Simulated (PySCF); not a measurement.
## Electronic structure of C2H9NOSi2 in real space

```xyz
15

N     2.2120    0.6159    0.2026
C     1.2430   -0.3345    0.1925
O     1.4125   -1.4437    0.6658
C    -0.0799    0.0625   -0.4232
Si   -1.0500   -1.5314   -0.7878
Si   -1.0513    1.2253    0.7173
H     2.0630    1.5438   -0.1644
H     3.1043    0.3867    0.6204
H     0.0679    0.6178   -1.3673
H    -0.2183   -2.4973   -1.5590
H    -2.2289   -1.1427   -1.6272
H    -1.5679   -2.1463    0.4668
H    -2.4233    1.4389    0.1679
H    -0.3624    2.5521    0.8059
H    -1.1407    0.6350    2.0841
```

Geometry: PBE0-D3(BJ)/def2-SVP.

Method: PBE0/pcSseg-1, SCF density, gas phase, non-relativistic (PySCF 2.14.0).

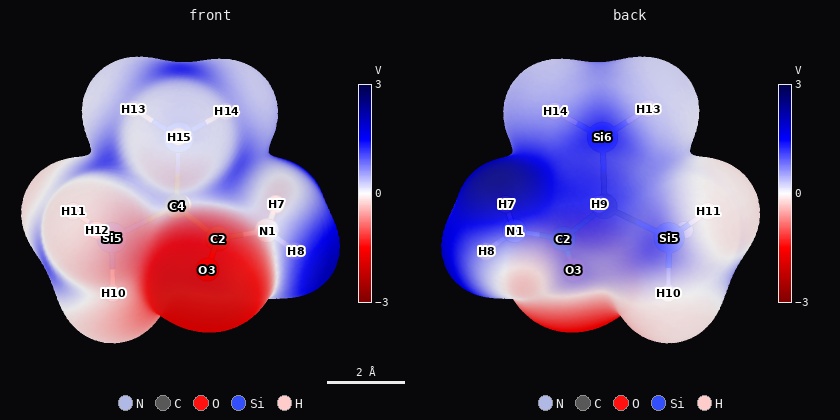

Figure 1. The electrostatic potential painted on the density surface at 0.002 e/bohr³, seen from the front and from behind; red is negative and blue positive.

> Describe the electrostatic potential map.

The most negative region (about −1.9 V) lies over O3, the most positive (about +2.4 V) over H7. O3 is a likely acceptor of a hydrogen bond.

> What dipole moment does the calculation give?

Its dipole moment is 3.83 D.

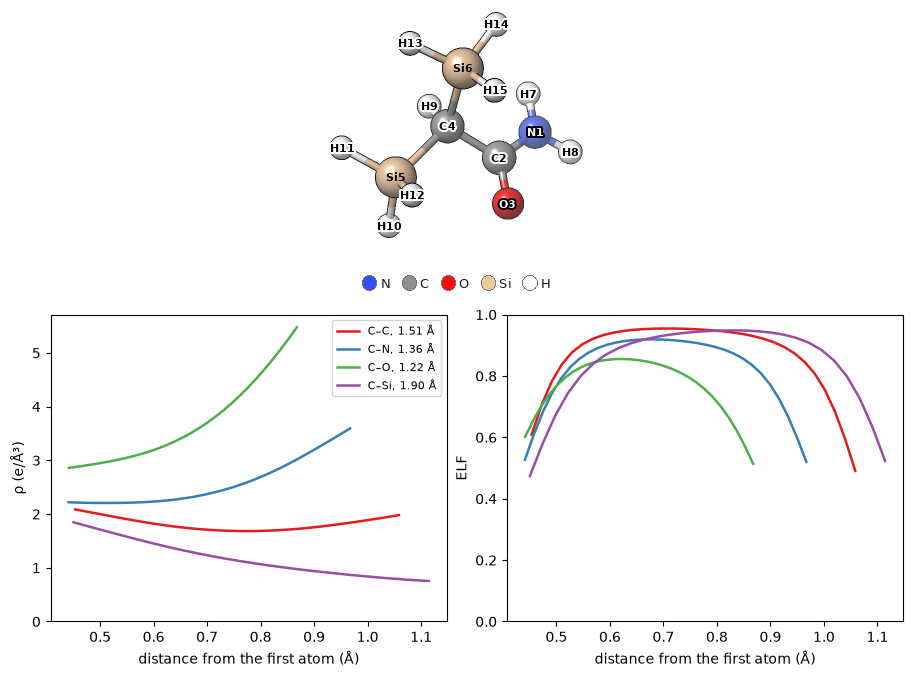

Figure 2. Total electron density and ELF along straight lines between neighbouring atoms. The curves leave out the atomic cores. The structure is drawn too.

> What can be read from the curves?

C–C (1.51 Å): ρ is about 1.7 e/Å³ halfway; the ELF peaks at about 0.95 between the atoms (localised, covalent bonding).
C–N (1.36 Å): ρ at the midpoint is about 2.3 e/Å³; the ELF peaks at about 0.90 between the atoms (localised, covalent bonding).
C–O (1.22 Å): ρ at the midpoint is about 3.2 e/Å³; the ELF peaks at about 0.85 between the atoms; a short, multiple covalent bond.
C–Si (1.90 Å): the density is about 0.89 e/Å³ at the midpoint; the ELF peaks at about 0.95 between the atoms: localised, covalent bonding.

The PBE0/pcSseg-1 NMR shielding run behind this (15 atoms in its input) needed 25 s of wall time on one thread of Arm Neoverse V2, with a peak memory of 0.92 GiB. The host was shared with other jobs, which can slow a run.
